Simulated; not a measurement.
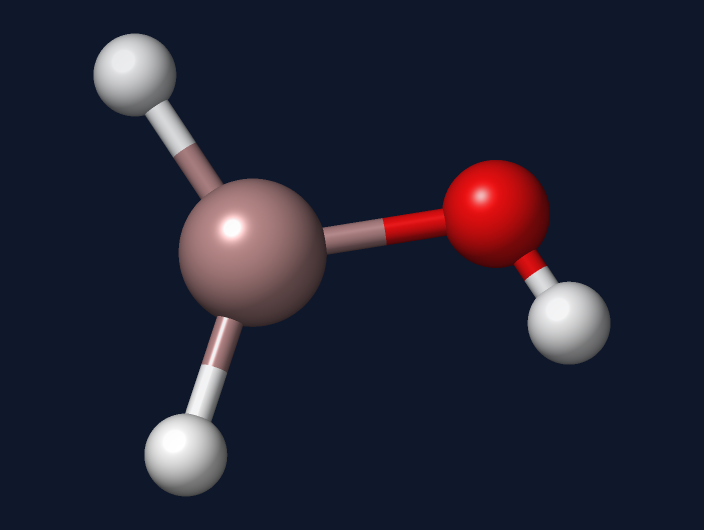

The picture shows a molecular structure as a ball-and-stick model. Every bond is drawn as one stick, whatever its order. Colours: gallium pink, hydrogen white, oxygen red.

What does the picture show?

Formula GaH₃O. The point group is Cs. All atoms lie on one plane. Coordination: 1 Ga trigonal planar; 1 O bent.

The parts below concern this one geometry. Atoms keep their numbers from picture to picture. The geometry was computed by an optimisation with PBE0-D4/def2-TZVP.

### Vibrations

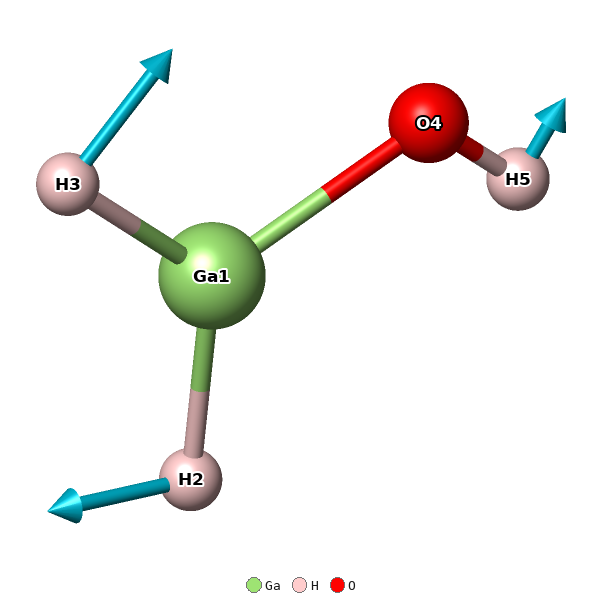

The arrows show one normal mode. Harmonic vibrations computed with RKS PBE0-D4/def2-TZVP at a stationary point of the same level.

> Describe the motion.

Mostly H–Ga–O bending.

> Estimate its harmonic wavenumber.

487 cm⁻¹; it is mode 2 of 9 counted from the lowest.

### Charges

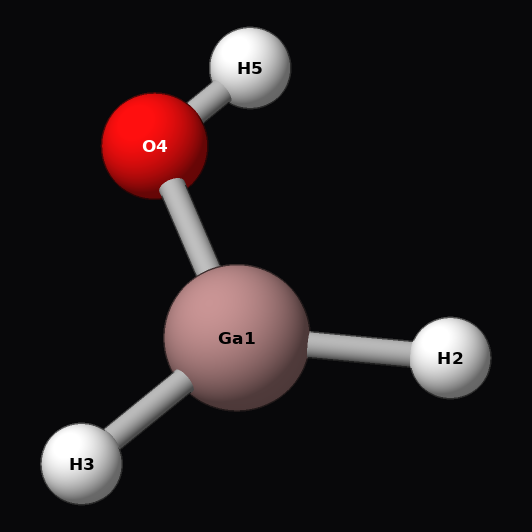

The questions are on Mulliken charges. Method: RKS PBE0-D4/def2-TZVP.

> Which atom carries the highest charge (most positive or least negative)?

Ga1 (0.41 e).

> And the lowest?

O4 (−0.56 e).

List the Mulliken charges.

| atom | value (e) |
| --- | --- |
| Ga1 | 0.41 |
| H2 | −0.08 |
| H3 | −0.07 |
| O4 | −0.56 |
| H5 | 0.31 |

### Dipole moment

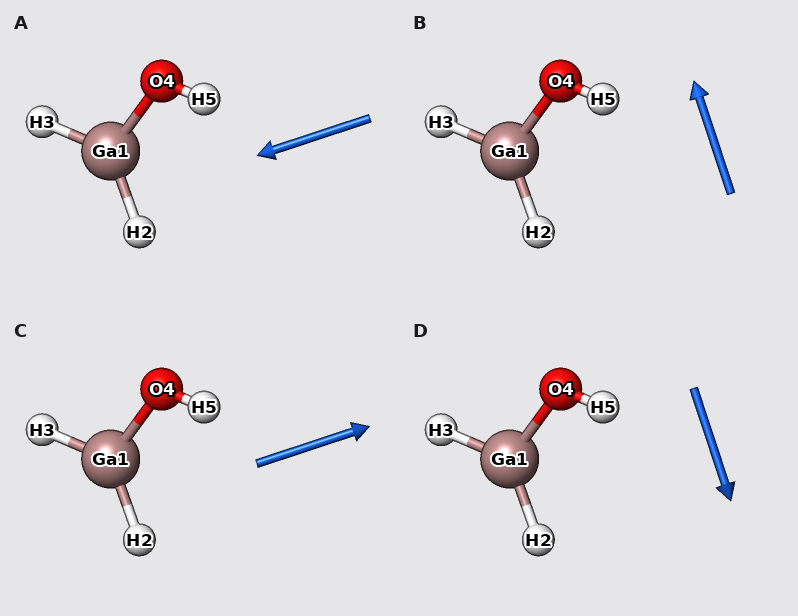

The same molecule four times, each with an arrow. Level of theory: RKS PBE0-D4/def2-TZVP.

> Which arrow points along the dipole moment, from the negative to the positive end?

D. The dipole moment is 1.49 D; it points from the side of H3, O4 to the side of H2 (the outermost atoms at the two ends).

Mulliken values depend strongly on the basis set and can even reverse the polarity of a bond.

Wall-clock times with 5 atoms in the input: PBE0-D4/def2-TZVP relaxation, 3.8 s; PBE0-D4/def2-TZVP vibrational analysis, 15 s. They ran on 4 threads of Arm Neoverse V2. Launch command: `dft run in.yaml --threads 4 --pin off --events-out ev --progress --plain --max-ram 9574MiB`. Each time covers all that its run computed. The hosts were shared, so the times are rough. The program was a development build.
